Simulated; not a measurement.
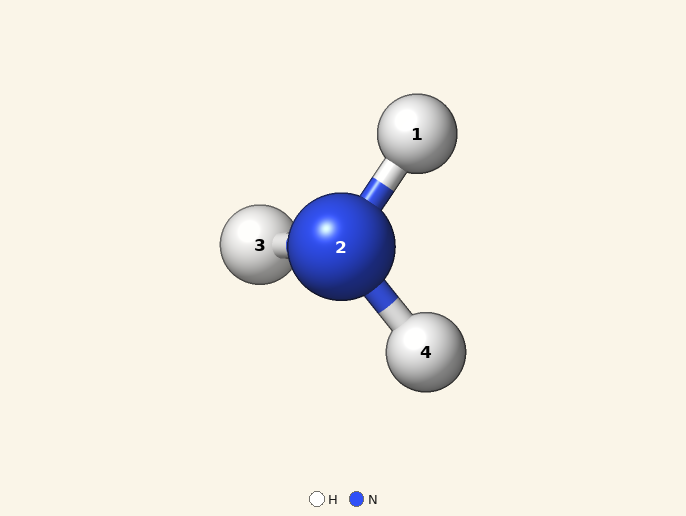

Atoms carry their numbers in the input. The geometry was computed by an optimisation with PBE0-D4/def2-TZVP.

List the bonds and their lengths.

| bond | length (Å) |
| --- | --- |
| H1–N2 | 1.013 |
| N2–H3 | 1.013 |
| N2–H4 | 1.013 |

Timing: the PBE0-D4/def2-TZVP relaxation behind this (4 atoms in its input) needed 0.75 s of wall time on 4 threads of AMD EPYC 7R13. The host was shared, and the program was a development build.
